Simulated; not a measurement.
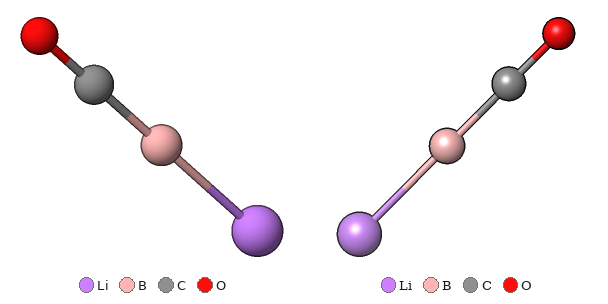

The same structure drawn twice, from different directions.

Computed geometry: PBE0-D4/def2-TZVP optimisation. No frequency run is at hand to confirm it as a minimum.

Description:

It has 4 atoms: 1 carbon, 1 boron, 1 lithium and 1 oxygen (CBLiO). This geometry has C∞v symmetry. All atoms lie on one line. Coordination: 1 B linear; 1 C linear.

Cost: the PBE0-D4/def2-TZVP run behind this (4 atoms in its input) took 75 s of wall time on 2 threads of Arm Neoverse V1. The host was shared, and the program was a development build.
